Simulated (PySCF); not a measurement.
**C5H11P: excited-state calculation**

- system: C5H11P, SMILES C=P1(CC)CC1
- method: TDDFT CAM-B3LYP/def2-SVPD, vertical, gas phase, core orbitals frozen in the response (PySCF 2.14.0)

The geometry comes from this level: GFN2-xTB, normal-mode sample at 300 K. It belongs to a series of runs on one base structure; here: normal-mode sample 0 at 300 K.

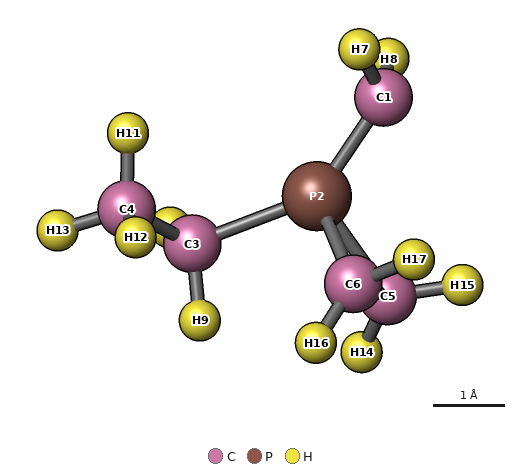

*The structure as given in the input (ball-and-stick view, seen on its broad side; atoms are numbered from 1 in the order of the input).*

Bond lengths as drawn: C–C 1.48 to 1.57 Å, C–H 1.07 to 1.14 Å and C–P 1.70 to 1.94 Å.

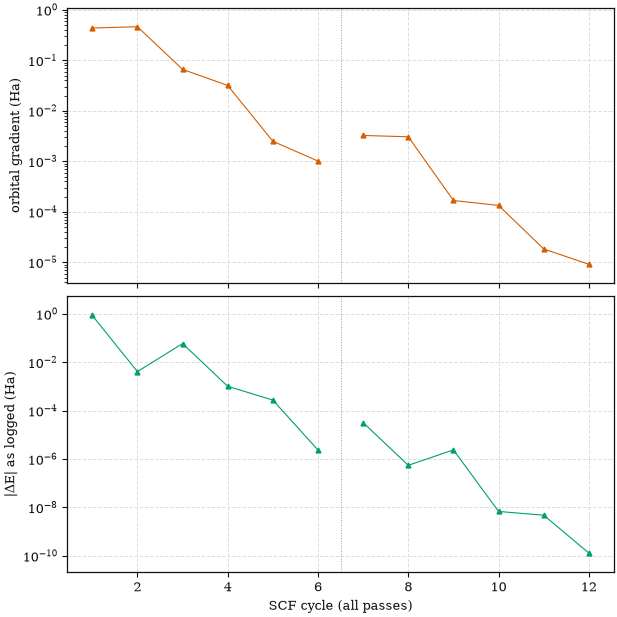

*Convergence of the self-consistent field: orbital gradient and size of the energy change against the SCF cycle. The dotted line marks the change from a coarse to the final integration grid.*

The first 6 cycles use a coarse grid, the final grid takes over at cycle 7, and the field converges after 12 cycles in all.

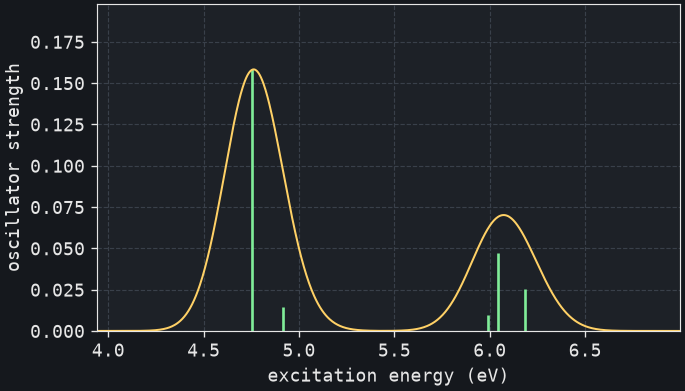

*Computed excitations as sticks (degenerate states added up, dark ones marked on the axis), with a Gaussian envelope of 0.35 eV full width at half maximum, scaled to the tallest.*

Of the 5 states the lowest lies at 4.75 eV (f = 0.158); the strongest line is at 4.75 eV, or 261 nm (f = 0.158).

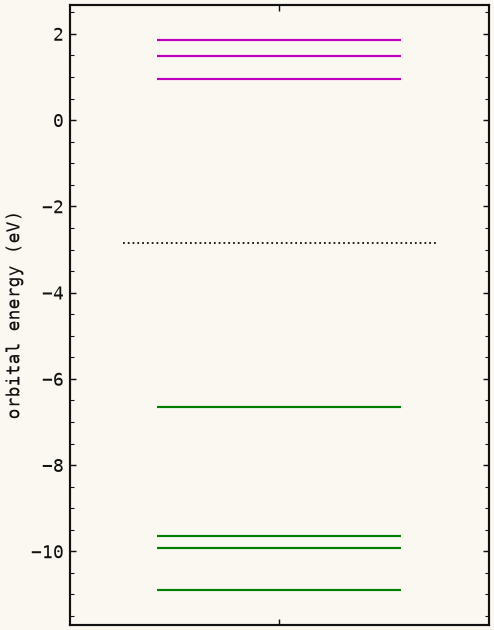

*Orbital energies near the frontier; the dotted line parts filled from empty levels, and levels within 0.02 eV of each other stand side by side.*

Highest filled −6.65 eV, lowest empty 0.94 eV, 7.59 eV apart.

The input that produced these results follows, with the program's output.

Input:
```
{"job": {"kind": "uv", "xc": "CAM-B3LYP", "basis": "def2-SVPD", "nstates": 5, "ntriplets": 2}, "charge": 0, "multiplicity": 1}
C      0.958896     2.103620    -0.257928
P      0.428028     0.487333    -0.267269
C     -1.087302    -0.680239    -0.572046
C     -2.125605    -0.344675     0.432890
C      1.779644    -0.640902    -0.515506
C      1.248837    -0.437705     0.943525
H      0.437277     2.753439     0.456565
H      0.889314     2.533539    -1.283938
H     -0.692704    -1.686969    -0.400098
H     -1.439043    -0.666163    -1.635475
H     -2.399773     0.702019     0.374124
H     -1.908808    -0.566114     1.534992
H     -2.984877    -0.933597     0.140380
H      1.645770    -1.577935    -1.071341
H      2.759100    -0.209496    -0.570634
H      0.958713    -1.329213     1.496992
H      1.976964     0.199795     1.550291
```

The first line tells a small driver script what to run in PySCF; the rest is the geometry in Å.

Command:
```bash
OMP_NUM_THREADS=1 python <driver script> task.json out
```

Log:
```
coarse grid: 13880 points
cycle   1  E = -537.8874285984  dE =  8.621e-01  |g| = 4.368e-01  |ddm| = 6.630e+00
cycle   2  E = -537.8833025130  dE =  4.126e-03  |g| = 4.630e-01  |ddm| = 2.551e+00
cycle   3  E = -537.9428058247  dE = -5.950e-02  |g| = 6.623e-02  |ddm| = 1.520e+00
cycle   4  E = -537.9438249519  dE = -1.019e-03  |g| = 3.180e-02  |ddm| = 1.818e-01
cycle   5  E = -537.9440994751  dE = -2.745e-04  |g| = 2.493e-03  |ddm| = 7.098e-02
cycle   6  E = -537.9441018307  dE = -2.356e-06  |g| = 1.012e-03  |ddm| = 1.856e-02
final grid: 127064 points
cycle   7  E = -538.0240885107  dE = -3.212e-05  |g| = 3.252e-03  |ddm| = 9.732e-02
cycle   8  E = -538.0240890633  dE = -5.526e-07  |g| = 3.063e-03  |ddm| = 1.718e-02
cycle   9  E = -538.0240914561  dE = -2.393e-06  |g| = 1.677e-04  |ddm| = 5.345e-03
cycle  10  E = -538.0240914629  dE = -6.842e-09  |g| = 1.337e-04  |ddm| = 9.926e-04
cycle  11  E = -538.0240914677  dE = -4.777e-09  |g| = 1.837e-05  |ddm| = 5.706e-04
cycle  12  E = -538.0240914678  dE = -1.304e-10  |g| = 9.134e-06  |ddm| = 1.377e-04
converged SCF energy = -538.0240914678

Static polarisability (au): isotropic 90.425, principal 75.396 87.553 108.324

Singlet excitations
state   eV       nm        f      main configurations
  1   4.7538    260.8   0.15827   H->L 0.70, H->L+1 0.11
  2   4.9151    252.3   0.01445   H->L+1 0.46, H->L+4 0.33, H->L 0.11
  3   5.9925    206.9   0.00975   H->L+3 0.36, H->L+1 0.19, H->L+4 0.15
  4   6.0415    205.2   0.04739   H->L+2 0.48, H->L 0.13, H->L+4 0.12
  5   6.1843    200.5   0.02519   H->L+5 0.51, H->L+7 0.18, H->L+1 0.12

Triplet excitations (Tamm-Dancoff, eV): 3.5871 4.6542
```

Summary:

- outcome: converged
- total energy: −538.024091 hartree
- HOMO: −6.65 eV
- LUMO: 0.94 eV
- dipole moment: 3.24 D
- mean polarisability: 90.42 a.u.
- lowest singlet excitation: 4.75 eV
- hardware: 1 CPU thread, shared host
- wall time: 55 s
- peak memory: 0.93 GiB

Hardware used: one thread of Arm Neoverse N1. The machine was shared with other jobs.
